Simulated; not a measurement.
## InClF2: geometry relaxation

The run: geometry relaxation of InClF2, SMILES [F][In]([F])[Cl]. Method and program: B3LYP/def2-SVP, RKS, core potentials def2-SVP.

The geometry comes from this level: PBE0-D4/def2-TZVP. Figures and captions count atoms from 1; the log counts them from 0 in places.

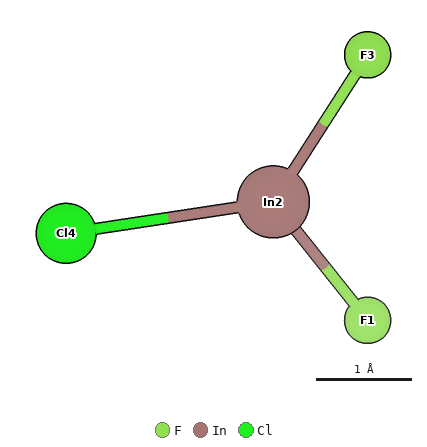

The input geometry (ball-and-stick view, seen at a tilt; atoms are numbered from 1 in the order of the input). Sticks mark near contacts. Bond lengths as drawn: Cl–In 2.28 Å and F–In 1.92 Å.

The input
```yaml
crystal:
  periodic: [false, false, false]
  atoms:
    - symbol: F
      position_ang: [0.588200, 0.614600, 1.749600]
    - symbol: In
      position_ang: [0.046700, -0.040500, 0.025100]
    - symbol: F
      position_ang: [0.831500, -1.720700, -0.482100]
    - symbol: Cl
      position_ang: [-1.410900, 1.086300, -1.312800]
basis:
  gaussian:
    orbitals: def2-SVP
total_charge: 0
hamiltonian:
  xc: {name: B3LYP}
relax: {}
```

Launch command:
```bash
dft run run.yaml --threads 1 --pin off --max-ram 3480MiB --events-out events.jsonl --progress --plain --runs-dir runs
```

Output
```
The last accepted step is kept in runs//last_step.txt (removed where the run ends without a failure and the disk answers)
Functional definition: B3LYP
  name "B3LYP"
  parameter a0 = 0.2
  parameter ax = 0.72
  parameter ac = 0.81
  exchange = (1 - a0 - ax)*slater_x + ax*b88_x + a0*exact_x
  correlation = (1 - ac)*vwn_rpa_c + ac*lyp_c
815 factors; integrals over basis functions are off by at most 1.8e-4 eV
mean field evaluation 1: about -23120.8978 eV, gradient 5.5e1 eV
mean field evaluation 2: about -23095.2916 eV, gradient 1.3e2 eV
mean field evaluation 4: about -23126.1875 eV, gradient 6.0e0 eV
mean field evaluation 8: about -23126.3116 eV, gradient 4.0e-2 eV
mean field -23126.31156798 eV, -849.8762745464 hartree, gradient 1.2e-5 eV, S^2 0.000000; 0 other end points of the search recorded, 0 dependent functions left out
the calculation of the forces begins
reference -23126.31180982 eV, -849.8762834337 hartree; 28, 28 occupied and 44, 44 virtual orbitals, 815 factors
relax step   1: F+E_penalty+E_count = -23126.31156798 eV  Δ(F+E_penalty+E_count) = +0.000e0 eV  max|allowed force component| = 5.838e-1 eV/Å  Δτ_max = 0.0000 Å  (26 SCF iters, accepted)
these checks for a lower state are left out or cut short: starts, cluster_reference, orbital_swaps, neighbouring_geometries, increment
815 factors; integrals over basis functions are off by at most 1.9e-4 eV
mean field evaluation 16: about -23126.3058 eV, gradient 4.4e0 eV
mean field -23126.34532155 eV, -849.8775149671 hartree, gradient 7.5e-6 eV, S^2 0.000000; 0 other end points of the search recorded, 0 dependent functions left out
the calculation of the forces begins
reference -23126.34556410 eV, -849.8775238808 hartree; 28, 28 occupied and 44, 44 virtual orbitals, 815 factors
relax step   2: F+E_penalty+E_count = -23126.34532155 eV  Δ(F+E_penalty+E_count) = -3.375e-2 eV  max|allowed force component| = 6.259e-2 eV/Å  Δτ_max = 0.0413 Å  (31 SCF iters, accepted)
these checks for a lower state are left out or cut short: starts, cluster_reference, orbital_swaps, neighbouring_geometries, increment
815 factors; integrals over basis functions are off by at most 1.9e-4 eV
mean field -23126.34609528 eV, -849.8775434013 hartree, gradient 7.8e-6 eV, S^2 0.000000; 0 other end points of the search recorded, 0 dependent functions left out
the calculation of the forces begins
reference -23126.34633784 eV, -849.8775523151 hartree; 28, 28 occupied and 44, 44 virtual orbitals, 815 factors
relax step   3: F+E_penalty+E_count = -23126.34609528 eV  Δ(F+E_penalty+E_count) = -7.737e-4 eV  max|allowed force component| = 1.229e-2 eV/Å  Δτ_max = 0.0103 Å  (32 SCF iters, accepted)
these checks for a lower state are left out or cut short: starts, cluster_reference, orbital_swaps, neighbouring_geometries, increment
815 factors; integrals over basis functions are off by at most 1.9e-4 eV
mean field evaluation 32: about -23126.3462 eV, gradient 5.6e-4 eV
mean field -23126.34619052 eV, -849.8775469012 hartree, gradient 2.1e-5 eV, S^2 0.000000; 0 other end points of the search recorded, 0 dependent functions left out
the calculation of the forces begins
reference -23126.34643315 eV, -849.8775558177 hartree; 28, 28 occupied and 44, 44 virtual orbitals, 815 factors
relax step   4: F+E_penalty+E_count = -23126.34619052 eV  Δ(F+E_penalty+E_count) = -9.524e-5 eV  max|allowed force component| = 4.510e-3 eV/Å  Δτ_max = 0.0072 Å  (24 SCF iters, accepted)
```

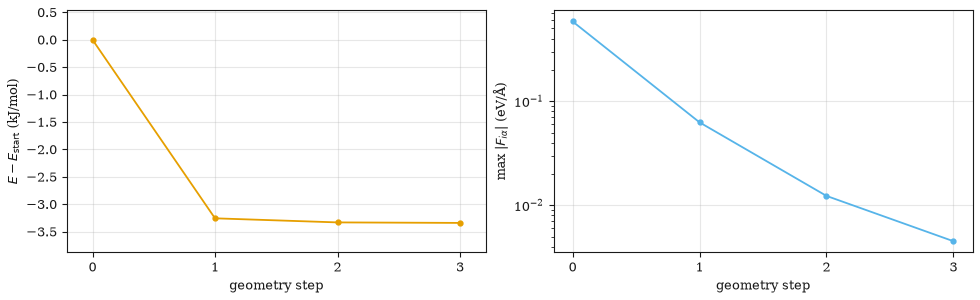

Progress of the relaxation, step by step (the first geometry is step 0 here and step 1 in the log).

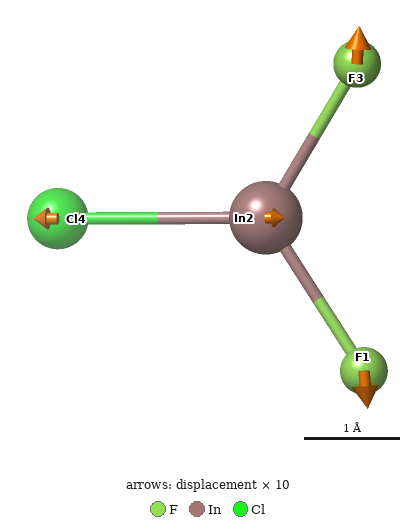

The starting structure with the displacements as orange arrows, magnified 10 times (ball-and-stick view, seen at a tilt). The two geometries are laid on each other by the best rigid fit. After 3 geometry steps the energy has fallen by 3.34 kJ/mol. The largest force component goes from 0.58 to 0.0045 eV/Å. The largest moves after the best rigid fit, 0.040 Å, are those of F1 and F3. By element the largest moves are F 0.040 Å, Cl 0.027 Å, In 0.021 Å. Distances before and after: In2–Cl4 2.277 → 2.325 Å, F1–In2 1.923 → 1.947 Å. Among the angles that change: F1–In2–F3 114.8° → 117.0°. (Atoms are counted from 1 in the order of the input.)

```
815 factors; integrals over basis functions are off by at most 1.9e-4 eV
mean field -23126.34619052 eV, -849.8775469012 hartree, gradient 2.1e-5 eV, S^2 0.000000; 1 other end points of the search recorded, 0 dependent functions left out
the calculation of the forces begins
reference -23126.34643315 eV, -849.8775558177 hartree; 28, 28 occupied and 44, 44 virtual orbitals, 815 factors
Total energy: -23126.34643315 eV, -849.8775558177 hartree
Atom 0 at     0.587228     0.642009     1.779217 Å, force     0.000779    -0.000323     0.001025 eV/Å
Atom 1 at     0.060132    -0.050828     0.037404 Å, force    -0.004510     0.003472    -0.004131 eV/Å
Atom 2 at     0.836544    -1.751281    -0.507946 Å, force     0.000839    -0.000916     0.000455 eV/Å
Atom 3 at    -1.428404     1.099800    -1.328875 Å, force     0.002893    -0.002233     0.002651 eV/Å
Dipole moment:    -0.131138     0.101375    -0.120374 e Å
```

Trajectory as extended XYZ (Å, eV, eV/Å), 4 frames, from step=1 to step=4
```
4
Properties=species:S:1:pos:R:3:forces:R:3 step=1 energy=-23126.31157
F     0.5882    0.6146    1.7496    0.1692   0.2440   0.5838
In    0.0467   -0.0405    0.0251    0.0702  -0.0540   0.0645
F     0.8315   -1.7207   -0.4821    0.2542  -0.5714  -0.1953
Cl   -1.4109    1.0863   -1.3128   -0.4935   0.3815  -0.4530
4
Properties=species:S:1:pos:R:3:forces:R:3 step=2 energy=-23126.34532
F     0.5954    0.6268    1.7765   -0.0059   0.0298   0.0235
In    0.0547   -0.0467    0.0325   -0.0566   0.0438  -0.0519
F     0.8427   -1.7471   -0.4921   -0.0001  -0.0252  -0.0290
Cl   -1.4373    1.1067   -1.3371    0.0626  -0.0484   0.0574
4
Properties=species:S:1:pos:R:3:forces:R:3 step=3 energy=-23126.34610
F     0.5906    0.6358    1.7782   -0.0070   0.0059  -0.0059
In    0.0570   -0.0484    0.0345    0.0123  -0.0095   0.0113
F     0.8391   -1.7496   -0.5015   -0.0069   0.0049  -0.0069
Cl   -1.4312    1.1019   -1.3314    0.0016  -0.0013   0.0015
4
Properties=species:S:1:pos:R:3:forces:R:3 step=4 energy=-23126.34619
F     0.5872    0.6420    1.7792    0.0008  -0.0003   0.0010
In    0.0601   -0.0508    0.0374   -0.0045   0.0035  -0.0041
F     0.8365   -1.7513   -0.5079    0.0008  -0.0009   0.0005
Cl   -1.4284    1.0998   -1.3289    0.0029  -0.0022   0.0027
```

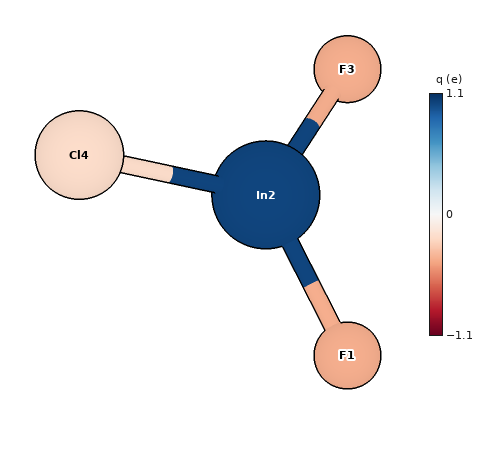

Mulliken charges, as the colour of each atom (ball-and-stick view, seen at a tilt; atoms are numbered from 1 in the order of the input). By element: F −0.40, In +1.01 and Cl −0.20 e.

Summary

```tsv
quantity	value
outcome	converged
total energy	−849.877556 hartree
basis functions	72
largest force	0.007 eV/Å
SCF solution under orbital rotations	stable
dipole moment	0.98 D
hardware	1 thread of Arm Neoverse V1, 24 GiB of memory available, shared host
wall time	16 s
peak memory	0.15 GiB
```
